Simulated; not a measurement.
# TaC/ScN/TiC, plane by plane

A film of ScN between TaC and TiC, with empty space beyond the electrodes. The picture shows the structure after relaxing the atoms with PBE.

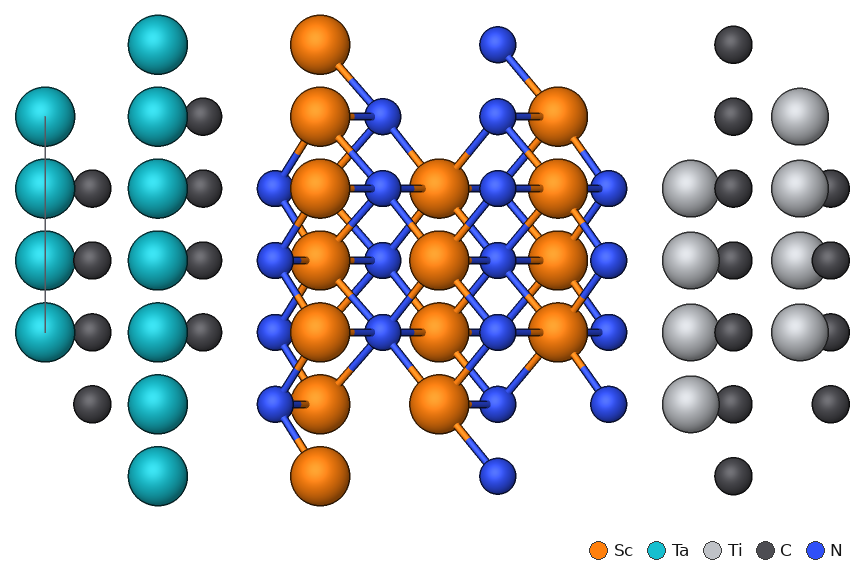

ScN has the rock-salt structure here. Left to right the picture shows four planes of TaC, seven planes that each hold Sc or N, and four planes of TiC. From its first to its last plane the ScN film measures 7.41 Å. Next to it the electrodes' nearest planes stand 1.60 Å away on the left and 1.83 Å on the right. To share one net in the plane, the materials are stretched (+) or compressed (−) along the interface: TaC by +0.9 % and TiC by +4.4 %.

| plane | atoms | distance to the next (Å) |
| --- | --- | --- |
| 1 | 1 Ta | 1.05 |
| 2 | 1 C | 1.46 |
| 3 | 1 Ta | 1.00 |
| 4 | 1 C | 1.60 |
| 5 | 1 N | 1.00 |
| 6 | 1 Sc | 1.39 |
| 7 | 1 N | 1.26 |
| 8 | 1 Sc | 1.30 |
| 9 | 1 N | 1.34 |
| 10 | 1 Sc | 1.13 |
| 11 | 1 N | 1.83 |
| 12 | 1 Ti | 0.95 |
| 13 | 1 C | 1.48 |
| 14 | 1 Ti | 0.68 |
| 15 | 1 C |  |

Measured cost: 58 s on 4 threads of Arm Neoverse V1, shared host (relaxation of atoms, PBE, Sc3Ta2Ti2C4N4, 15 atoms, k-mesh 8×8×1, cutoff 420 eV).
